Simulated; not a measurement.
**AlH2BrCl2: molecular dynamics (part 1 of 5)**

AlH2BrCl2, computed with RKS PBE-D4/def2-SVP.

It belongs to a series of runs on one base structure; here: dynamics from the highest image of the converged band. Figures and captions count atoms from 1; the log counts them from 0 in places.

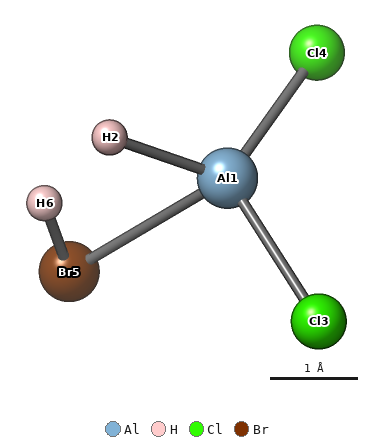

**Figure 1.** The structure as given in the input (ball-and-stick view, seen at a tilt; atoms are numbered from 1 in the order of the input). Sticks mark near contacts. Bond lengths as drawn: Al–Br 2.70 Å, Al–Cl 2.11 Å, Al–H 1.62 Å and Br–H 1.50 Å.

Key numbers:

| quantity | value |
| --- | --- |
| outcome | finished |
| mean temperature over the second half | 289 K |
| trajectory | 200 steps, 100 fs |
| ensemble | nve |
| temperature in the input | 300.0 K |
| time step | 0.5 fs |
| potential energy (last step) | −101681.8970 eV |
| mean-field energy (last step) | −101681.7235 eV |
| largest force (length of the vector) (last step) | 1.332 eV/Å |
| hardware | 2 threads of Arm Neoverse V2, 24 GiB of memory available, shared host |
| wall time | 4.4 min (CPU time 8.5 min) |
| peak memory | 0.14 GiB |

Notes:

So short a trajectory is not equilibrated.

Input:
```yaml
crystal:
  periodic: [false, false, false]
  atoms:
    - { symbol: Al, position_ang: [0.012202, -0.08372, 0.043572] }
    - { symbol: H, position_ang: [0.014244, 0.265152, 1.625841] }
    - { symbol: Cl, position_ang: [1.827439, 0.136399, -1.01131] }
    - { symbol: Cl, position_ang: [-1.82482, 0.05728, -0.986964] }
    - { symbol: Br, position_ang: [0.075597, -2.591223, 1.036262] }
    - { symbol: H, position_ang: [0.051037, -1.315589, 1.827299] }
basis:
  gaussian: { orbitals: def2-SVP }
hamiltonian:
  xc: pbe
  dispersion: d4
md:
  timestep: 0.5
  n_steps: 200
  ensemble: nve
  temperature: 300.0
  initial_velocities: maxwell_boltzmann
  seed: 8331
```

Launch command:
```bash
dft run input.yaml --threads 2 --pin off --max-ram 3072MiB --backend cpu --events-out ev --progress --plain --runs-dir out
```

Output:
```
Engine: dft, aarch64-unknown-linux-gnu
Functional definition: PBE
  parameter kappa = 0.804
  parameter beta = 0.06672455060314922
  exchange = pbe_x(kappa = kappa, mu = beta*pi^2/3)
  correlation = pbe_c(beta = beta)
1044 factors; their error is unknown
mean field evaluation 1: about -101680.7526 eV, gradient 2.0e1 eV
mean field evaluation 2: about -101680.3399 eV, gradient 2.4e1 eV
mean field evaluation 4: about -101681.8418 eV, gradient 6.7e-1 eV
mean field evaluation 8: about -101681.8408 eV, gradient 1.0e-2 eV
mean field evaluation 16: about -101681.7482 eV, gradient 4.2e-5 eV
mean field -101681.74824093 eV, -3736.7353254897 hartree, gradient 4.2e-5 eV, S^2 0.000000; 0 other end points of the search recorded, 0 dependent functions left out
the calculation of the forces begins
reference -101681.74827586 eV, -3736.7353267735 hartree; 42, 42 occupied and 54, 54 virtual orbitals, 1044 factors
md step     0: t =     0.00 fs  T =   300.0 K  F+E_penalty+E_count = -101681.93350907 eV  E_kin = 0.155112 eV  conserved = -101681.77839708 eV  (24 SCF iters)
these checks for a lower state are left out or cut short: starts, cluster_reference, orbital_swaps, neighbouring_geometries, increment
1044 factors; their error is unknown
mean field -101681.74804827 eV, -3736.7353184097 hartree, gradient 1.1e-5 eV, S^2 0.000000; 0 other end points of the search recorded, 0 dependent functions left out
the calculation of the forces begins
reference -101681.74808322 eV, -3736.7353196939 hartree; 42, 42 occupied and 54, 54 virtual orbitals, 1044 factors
md step     1: t =     0.50 fs  T =   299.4 K  F+E_penalty+E_count = -101681.93320625 eV  E_kin = 0.154812 eV  conserved = -101681.77839437 eV  (28 SCF iters)
[... from here on the SCF iterations and repeated set-up lines of each step are left out, up to the last step ...]
md step     2: t =     1.00 fs  T =   296.7 K  F+E_penalty+E_count = -101681.93177216 eV  E_kin = 0.153385 eV  conserved = -101681.77838672 eV  (28 SCF iters)
md step     3: t =     1.50 fs  T =   292.0 K  F+E_penalty+E_count = -101681.92932893 eV  E_kin = 0.150954 eV  conserved = -101681.77837512 eV  (28 SCF iters)
md step     4: t =     2.00 fs  T =   285.7 K  F+E_penalty+E_count = -101681.92606174 eV  E_kin = 0.147701 eV  conserved = -101681.77836092 eV  (28 SCF iters)
md step     5: t =     2.50 fs  T =   278.2 K  F+E_penalty+E_count = -101681.92219808 eV  E_kin = 0.143853 eV  conserved = -101681.77834548 eV  (28 SCF iters)
md step     6: t =     3.00 fs  T =   270.1 K  F+E_penalty+E_count = -101681.91798500 eV  E_kin = 0.139655 eV  conserved = -101681.77833027 eV  (28 SCF iters)
md step     7: t =     3.50 fs  T =   261.8 K  F+E_penalty+E_count = -101681.91366585 eV  E_kin = 0.135349 eV  conserved = -101681.77831664 eV  (28 SCF iters)
md step     8: t =     4.00 fs  T =   253.7 K  F+E_penalty+E_count = -101681.90945865 eV  E_kin = 0.131153 eV  conserved = -101681.77830576 eV  (28 SCF iters)
md step     9: t =     4.50 fs  T =   246.1 K  F+E_penalty+E_count = -101681.90553715 eV  E_kin = 0.127239 eV  conserved = -101681.77829860 eV  (28 SCF iters)
md step    10: t =     5.00 fs  T =   239.3 K  F+E_penalty+E_count = -101681.90201561 eV  E_kin = 0.123720 eV  conserved = -101681.77829585 eV  (27 SCF iters)
md step    11: t =     5.50 fs  T =   233.3 K  F+E_penalty+E_count = -101681.89893821 eV  E_kin = 0.120640 eV  conserved = -101681.77829783 eV  (27 SCF iters)
md step    12: t =     6.00 fs  T =   228.2 K  F+E_penalty+E_count = -101681.89627430 eV  E_kin = 0.117970 eV  conserved = -101681.77830440 eV  (27 SCF iters)
md step    13: t =     6.50 fs  T =   223.6 K  F+E_penalty+E_count = -101681.89392107 eV  E_kin = 0.115606 eV  conserved = -101681.77831509 eV  (27 SCF iters)
md step    14: t =     7.00 fs  T =   219.3 K  F+E_penalty+E_count = -101681.89171437 eV  E_kin = 0.113385 eV  conserved = -101681.77832896 eV  (27 SCF iters)
md step    15: t =     7.50 fs  T =   214.9 K  F+E_penalty+E_count = -101681.88944783 eV  E_kin = 0.111105 eV  conserved = -101681.77834330 eV  (27 SCF iters)
md step    16: t =     8.00 fs  T =   209.9 K  F+E_penalty+E_count = -101681.88690556 eV  E_kin = 0.108549 eV  conserved = -101681.77835628 eV  (27 SCF iters)
md step    17: t =     8.50 fs  T =   204.1 K  F+E_penalty+E_count = -101681.88389817 eV  E_kin = 0.105533 eV  conserved = -101681.77836510 eV  (25 SCF iters)
md step    18: t =     9.00 fs  T =   197.2 K  F+E_penalty+E_count = -101681.88030563 eV  E_kin = 0.101938 eV  conserved = -101681.77836731 eV  (28 SCF iters)
md step    19: t =     9.50 fs  T =   189.1 K  F+E_penalty+E_count = -101681.87611540 eV  E_kin = 0.097754 eV  conserved = -101681.77836091 eV  (27 SCF iters)
md step    20: t =    10.00 fs  T =   180.1 K  F+E_penalty+E_count = -101681.87144896 eV  E_kin = 0.093103 eV  conserved = -101681.77834566 eV  (28 SCF iters)
md step    21: t =    10.50 fs  T =   170.7 K  F+E_penalty+E_count = -101681.86656431 eV  E_kin = 0.088241 eV  conserved = -101681.77832317 eV  (27 SCF iters)
md step    22: t =    11.00 fs  T =   161.6 K  F+E_penalty+E_count = -101681.86182915 eV  E_kin = 0.083532 eV  conserved = -101681.77829702 eV  (29 SCF iters)
md step    23: t =    11.50 fs  T =   153.6 K  F+E_penalty+E_count = -101681.85766397 eV  E_kin = 0.079392 eV  conserved = -101681.77827214 eV  (29 SCF iters)
md step    24: t =    12.00 fs  T =   147.4 K  F+E_penalty+E_count = -101681.85446446 eV  E_kin = 0.076211 eV  conserved = -101681.77825374 eV  (27 SCF iters)
md step    25: t =    12.50 fs  T =   143.7 K  F+E_penalty+E_count = -101681.85252146 eV  E_kin = 0.074276 eV  conserved = -101681.77824596 eV  (27 SCF iters)
md step    26: t =    13.00 fs  T =   142.6 K  F+E_penalty+E_count = -101681.85195970 eV  E_kin = 0.073710 eV  conserved = -101681.77825011 eV  (27 SCF iters)
md step    27: t =    13.50 fs  T =   144.0 K  F+E_penalty+E_count = -101681.85271534 eV  E_kin = 0.074450 eV  conserved = -101681.77826489 eV  (28 SCF iters)
md step    28: t =    14.00 fs  T =   147.5 K  F+E_penalty+E_count = -101681.85455731 eV  E_kin = 0.076271 eV  conserved = -101681.77828655 eV  (28 SCF iters)
md step    29: t =    14.50 fs  T =   152.5 K  F+E_penalty+E_count = -101681.85714656 eV  E_kin = 0.078837 eV  conserved = -101681.77830996 eV  (28 SCF iters)
md step    30: t =    15.00 fs  T =   158.2 K  F+E_penalty+E_count = -101681.86011542 eV  E_kin = 0.081785 eV  conserved = -101681.77833030 eV  (29 SCF iters)
md step    31: t =    15.50 fs  T =   164.0 K  F+E_penalty+E_count = -101681.86314440 eV  E_kin = 0.084801 eV  conserved = -101681.77834386 eV  (28 SCF iters)
md step    32: t =    16.00 fs  T =   169.6 K  F+E_penalty+E_count = -101681.86601914 eV  E_kin = 0.087670 eV  conserved = -101681.77834895 eV  (28 SCF iters)
md step    33: t =    16.50 fs  T =   174.7 K  F+E_penalty+E_count = -101681.86865747 eV  E_kin = 0.090312 eV  conserved = -101681.77834594 eV  (28 SCF iters)
md step    34: t =    17.00 fs  T =   179.4 K  F+E_penalty+E_count = -101681.87110584 eV  E_kin = 0.092769 eV  conserved = -101681.77833655 eV  (28 SCF iters)
md step    35: t =    17.50 fs  T =   184.1 K  F+E_penalty+E_count = -101681.87351261 eV  E_kin = 0.095189 eV  conserved = -101681.77832340 eV  (26 SCF iters)
md step    36: t =    18.00 fs  T =   189.1 K  F+E_penalty+E_count = -101681.87608661 eV  E_kin = 0.097777 eV  conserved = -101681.77830917 eV  (28 SCF iters)
md step    37: t =    18.50 fs  T =   194.9 K  F+E_penalty+E_count = -101681.87905183 eV  E_kin = 0.100755 eV  conserved = -101681.77829697 eV  (28 SCF iters)
md step    38: t =    19.00 fs  T =   201.8 K  F+E_penalty+E_count = -101681.88260230 eV  E_kin = 0.104313 eV  conserved = -101681.77828890 eV  (28 SCF iters)
md step    39: t =    19.50 fs  T =   210.0 K  F+E_penalty+E_count = -101681.88686603 eV  E_kin = 0.108580 eV  conserved = -101681.77828636 eV  (28 SCF iters)
md step    40: t =    20.00 fs  T =   219.7 K  F+E_penalty+E_count = -101681.89187939 eV  E_kin = 0.113589 eV  conserved = -101681.77829062 eV  (27 SCF iters)
md step    41: t =    20.50 fs  T =   230.7 K  F+E_penalty+E_count = -101681.89757228 eV  E_kin = 0.119271 eV  conserved = -101681.77830148 eV  (27 SCF iters)
md step    42: t =    21.00 fs  T =   242.6 K  F+E_penalty+E_count = -101681.90377004 eV  E_kin = 0.125452 eV  conserved = -101681.77831793 eV  (27 SCF iters)
md step    43: t =    21.50 fs  T =   255.1 K  F+E_penalty+E_count = -101681.91021047 eV  E_kin = 0.131873 eV  conserved = -101681.77833793 eV  (27 SCF iters)
md step    44: t =    22.00 fs  T =   267.3 K  F+E_penalty+E_count = -101681.91657803 eV  E_kin = 0.138220 eV  conserved = -101681.77835828 eV  (27 SCF iters)
md step    45: t =    22.50 fs  T =   278.9 K  F+E_penalty+E_count = -101681.92255388 eV  E_kin = 0.144179 eV  conserved = -101681.77837527 eV  (27 SCF iters)
md step    46: t =    23.00 fs  T =   289.1 K  F+E_penalty+E_count = -101681.92787567 eV  E_kin = 0.149491 eV  conserved = -101681.77838498 eV  (27 SCF iters)
md step    47: t =    23.50 fs  T =   297.9 K  F+E_penalty+E_count = -101681.93239751 eV  E_kin = 0.154013 eV  conserved = -101681.77838430 eV  (27 SCF iters)
md step    48: t =    24.00 fs  T =   305.1 K  F+E_penalty+E_count = -101681.93613527 eV  E_kin = 0.157763 eV  conserved = -101681.77837261 eV  (27 SCF iters)
md step    49: t =    24.50 fs  T =   311.2 K  F+E_penalty+E_count = -101681.93927818 eV  E_kin = 0.160926 eV  conserved = -101681.77835182 eV  (27 SCF iters)
md step    50: t =    25.00 fs  T =   316.9 K  F+E_penalty+E_count = -101681.94215592 eV  E_kin = 0.163829 eV  conserved = -101681.77832656 eV  (27 SCF iters)
md step    51: t =    25.50 fs  T =   322.7 K  F+E_penalty+E_count = -101681.94515996 eV  E_kin = 0.166855 eV  conserved = -101681.77830451 eV  (27 SCF iters)
md step    52: t =    26.00 fs  T =   329.4 K  F+E_penalty+E_count = -101681.94863023 eV  E_kin = 0.170337 eV  conserved = -101681.77829295 eV  (27 SCF iters)
md step    53: t =    26.50 fs  T =   337.4 K  F+E_penalty+E_count = -101681.95274273 eV  E_kin = 0.174446 eV  conserved = -101681.77829691 eV  (27 SCF iters)
md step    54: t =    27.00 fs  T =   346.4 K  F+E_penalty+E_count = -101681.95743343 eV  E_kin = 0.179116 eV  conserved = -101681.77831713 eV  (27 SCF iters)
md step    55: t =    27.50 fs  T =   355.9 K  F+E_penalty+E_count = -101681.96238865 eV  E_kin = 0.184039 eV  conserved = -101681.77834946 eV  (25 SCF iters)
md step    56: t =    28.00 fs  T =   365.0 K  F+E_penalty+E_count = -101681.96711000 eV  E_kin = 0.188724 eV  conserved = -101681.77838612 eV  (27 SCF iters)
md step    57: t =    28.50 fs  T =   372.5 K  F+E_penalty+E_count = -101681.97103522 eV  E_kin = 0.192617 eV  conserved = -101681.77841807 eV  (27 SCF iters)
md step    58: t =    29.00 fs  T =   377.6 K  F+E_penalty+E_count = -101681.97367814 eV  E_kin = 0.195241 eV  conserved = -101681.77843762 eV  (27 SCF iters, 3 dispersion substeps)
md step    59: t =    29.50 fs  T =   379.7 K  F+E_penalty+E_count = -101681.97474691 eV  E_kin = 0.196306 eV  conserved = -101681.77844060 eV  (27 SCF iters, 3 dispersion substeps)
md step    60: t =    30.00 fs  T =   378.7 K  F+E_penalty+E_count = -101681.97421035 eV  E_kin = 0.195784 eV  conserved = -101681.77842682 eV  (27 SCF iters, 3 dispersion substeps)
md step    61: t =    30.50 fs  T =   375.0 K  F+E_penalty+E_count = -101681.97230135 eV  E_kin = 0.193902 eV  conserved = -101681.77839968 eV  (27 SCF iters, 3 dispersion substeps)
md step    62: t =    31.00 fs  T =   369.6 K  F+E_penalty+E_count = -101681.96946394 eV  E_kin = 0.191099 eV  conserved = -101681.77836485 eV  (27 SCF iters, 3 dispersion substeps)
md step    63: t =    31.50 fs  T =   363.5 K  F+E_penalty+E_count = -101681.96626281 eV  E_kin = 0.187934 eV  conserved = -101681.77832924 eV  (27 SCF iters, 3 dispersion substeps)
md step    64: t =    32.00 fs  T =   357.8 K  F+E_penalty+E_count = -101681.96327600 eV  E_kin = 0.184977 eV  conserved = -101681.77829909 eV  (27 SCF iters, 3 dispersion substeps)
md step    65: t =    32.50 fs  T =   353.4 K  F+E_penalty+E_count = -101681.96099399 eV  E_kin = 0.182714 eV  conserved = -101681.77827961 eV  (27 SCF iters)
md step    66: t =    33.00 fs  T =   351.0 K  F+E_penalty+E_count = -101681.95973799 eV  E_kin = 0.181465 eV  conserved = -101681.77827340 eV  (27 SCF iters)
md step    67: t =    33.50 fs  T =   350.7 K  F+E_penalty+E_count = -101681.95961173 eV  E_kin = 0.181330 eV  conserved = -101681.77828145 eV  (27 SCF iters)
md step    68: t =    34.00 fs  T =   352.4 K  F+E_penalty+E_count = -101681.96048746 eV  E_kin = 0.182185 eV  conserved = -101681.77830228 eV  (27 SCF iters)
md step    69: t =    34.50 fs  T =   355.3 K  F+E_penalty+E_count = -101681.96203004 eV  E_kin = 0.183698 eV  conserved = -101681.77833223 eV  (27 SCF iters)
md step    70: t =    35.00 fs  T =   358.6 K  F+E_penalty+E_count = -101681.96375542 eV  E_kin = 0.185389 eV  conserved = -101681.77836606 eV  (27 SCF iters)
md step    71: t =    35.50 fs  T =   361.1 K  F+E_penalty+E_count = -101681.96511608 eV  E_kin = 0.186719 eV  conserved = -101681.77839712 eV  (27 SCF iters)
md step    72: t =    36.00 fs  T =   362.0 K  F+E_penalty+E_count = -101681.96560414 eV  E_kin = 0.187185 eV  conserved = -101681.77841880 eV  (27 SCF iters)
md step    73: t =    36.50 fs  T =   360.6 K  F+E_penalty+E_count = -101681.96485528 eV  E_kin = 0.186429 eV  conserved = -101681.77842617 eV  (27 SCF iters)
md step    74: t =    37.00 fs  T =   356.5 K  F+E_penalty+E_count = -101681.96273200 eV  E_kin = 0.184316 eV  conserved = -101681.77841633 eV  (25 SCF iters)
md step    75: t =    37.50 fs  T =   350.0 K  F+E_penalty+E_count = -101681.95936703 eV  E_kin = 0.180977 eV  conserved = -101681.77838985 eV  (27 SCF iters)
md step    76: t =    38.00 fs  T =   341.9 K  F+E_penalty+E_count = -101681.95514896 eV  E_kin = 0.176797 eV  conserved = -101681.77835235 eV  (27 SCF iters)
md step    77: t =    38.50 fs  T =   333.3 K  F+E_penalty+E_count = -101681.95064113 eV  E_kin = 0.172329 eV  conserved = -101681.77831219 eV  (27 SCF iters)
md step    78: t =    39.00 fs  T =   325.3 K  F+E_penalty+E_count = -101681.94645177 eV  E_kin = 0.168173 eV  conserved = -101681.77827905 eV  (27 SCF iters)
md step    79: t =    39.50 fs  T =   318.8 K  F+E_penalty+E_count = -101681.94308556 eV  E_kin = 0.164825 eV  conserved = -101681.77826088 eV  (27 SCF iters)
md step    80: t =    40.00 fs  T =   314.4 K  F+E_penalty+E_count = -101681.94082152 eV  E_kin = 0.162560 eV  conserved = -101681.77826165 eV  (27 SCF iters)
md step    81: t =    40.50 fs  T =   312.1 K  F+E_penalty+E_count = -101681.93965445 eV  E_kin = 0.161375 eV  conserved = -101681.77827932 eV  (27 SCF iters)
md step    82: t =    41.00 fs  T =   311.4 K  F+E_penalty+E_count = -101681.93932102 eV  E_kin = 0.161013 eV  conserved = -101681.77830818 eV  (27 SCF iters)
md step    83: t =    41.50 fs  T =   311.5 K  F+E_penalty+E_count = -101681.93939329 eV  E_kin = 0.161054 eV  conserved = -101681.77833953 eV  (27 SCF iters)
md step    84: t =    42.00 fs  T =   311.5 K  F+E_penalty+E_count = -101681.93941023 eV  E_kin = 0.161045 eV  conserved = -101681.77836498 eV  (27 SCF iters)
md step    85: t =    42.50 fs  T =   310.7 K  F+E_penalty+E_count = -101681.93900237 eV  E_kin = 0.160624 eV  conserved = -101681.77837883 eV  (27 SCF iters)
md step    86: t =    43.00 fs  T =   308.7 K  F+E_penalty+E_count = -101681.93797669 eV  E_kin = 0.159597 eV  conserved = -101681.77837971 eV  (27 SCF iters)
md step    87: t =    43.50 fs  T =   305.5 K  F+E_penalty+E_count = -101681.93634384 eV  E_kin = 0.157975 eV  conserved = -101681.77836903 eV  (27 SCF iters)
md step    88: t =    44.00 fs  T =   301.6 K  F+E_penalty+E_count = -101681.93429542 eV  E_kin = 0.155945 eV  conserved = -101681.77835065 eV  (26 SCF iters)
md step    89: t =    44.50 fs  T =   297.5 K  F+E_penalty+E_count = -101681.93214384 eV  E_kin = 0.153815 eV  conserved = -101681.77832934 eV  (27 SCF iters)
md step    90: t =    45.00 fs  T =   293.9 K  F+E_penalty+E_count = -101681.93024613 eV  E_kin = 0.151936 eV  conserved = -101681.77830968 eV  (27 SCF iters)
md step    91: t =    45.50 fs  T =   291.3 K  F+E_penalty+E_count = -101681.92892913 eV  E_kin = 0.150634 eV  conserved = -101681.77829547 eV  (27 SCF iters)
md step    92: t =    46.00 fs  T =   290.4 K  F+E_penalty+E_count = -101681.92842812 eV  E_kin = 0.150139 eV  conserved = -101681.77828922 eV  (27 SCF iters)
md step    93: t =    46.50 fs  T =   291.2 K  F+E_penalty+E_count = -101681.92884607 eV  E_kin = 0.150554 eV  conserved = -101681.77829190 eV  (25 SCF iters)
md step    94: t =    47.00 fs  T =   293.7 K  F+E_penalty+E_count = -101681.93013701 eV  E_kin = 0.151834 eV  conserved = -101681.77830320 eV  (27 SCF iters)
md step    95: t =    47.50 fs  T =   297.4 K  F+E_penalty+E_count = -101681.93211303 eV  E_kin = 0.153792 eV  conserved = -101681.77832104 eV  (27 SCF iters)
md step    96: t =    48.00 fs  T =   302.0 K  F+E_penalty+E_count = -101681.93447601 eV  E_kin = 0.156134 eV  conserved = -101681.77834246 eV  (27 SCF iters)
md step    97: t =    48.50 fs  T =   306.6 K  F+E_penalty+E_count = -101681.93686912 eV  E_kin = 0.158506 eV  conserved = -101681.77836319 eV  (27 SCF iters)
md step    98: t =    49.00 fs  T =   310.5 K  F+E_penalty+E_count = -101681.93894535 eV  E_kin = 0.160567 eV  conserved = -101681.77837871 eV  (27 SCF iters)
md step    99: t =    49.50 fs  T =   313.4 K  F+E_penalty+E_count = -101681.94044159 eV  E_kin = 0.162057 eV  conserved = -101681.77838491 eV  (27 SCF iters)
md step   100: t =    50.00 fs  T =   315.0 K  F+E_penalty+E_count = -101681.94124439 eV  E_kin = 0.162865 eV  conserved = -101681.77837904 eV  (27 SCF iters)
md step   101: t =    50.50 fs  T =   315.4 K  F+E_penalty+E_count = -101681.94142916 eV  E_kin = 0.163068 eV  conserved = -101681.77836116 eV  (27 SCF iters)
md step   102: t =    51.00 fs  T =   315.1 K  F+E_penalty+E_count = -101681.94125481 eV  E_kin = 0.162920 eV  conserved = -101681.77833526 eV  (27 SCF iters)
md step   103: t =    51.50 fs  T =   314.9 K  F+E_penalty+E_count = -101681.94110396 eV  E_kin = 0.162796 eV  conserved = -101681.77830841 eV  (27 SCF iters)
md step   104: t =    52.00 fs  T =   315.4 K  F+E_penalty+E_count = -101681.94137690 eV  E_kin = 0.163088 eV  conserved = -101681.77828876 eV  (27 SCF iters)
md step   105: t =    52.50 fs  T =   317.4 K  F+E_penalty+E_count = -101681.94236695 eV  E_kin = 0.164084 eV  conserved = -101681.77828311 eV  (27 SCF iters)
md step   106: t =    53.00 fs  T =   320.8 K  F+E_penalty+E_count = -101681.94415598 eV  E_kin = 0.165862 eV  conserved = -101681.77829413 eV  (27 SCF iters)
md step   107: t =    53.50 fs  T =   325.4 K  F+E_penalty+E_count = -101681.94657000 eV  E_kin = 0.168250 eV  conserved = -101681.77831982 eV  (27 SCF iters)
md step   108: t =    54.00 fs  T =   330.5 K  F+E_penalty+E_count = -101681.94921158 eV  E_kin = 0.170858 eV  conserved = -101681.77835343 eV  (27 SCF iters)
```
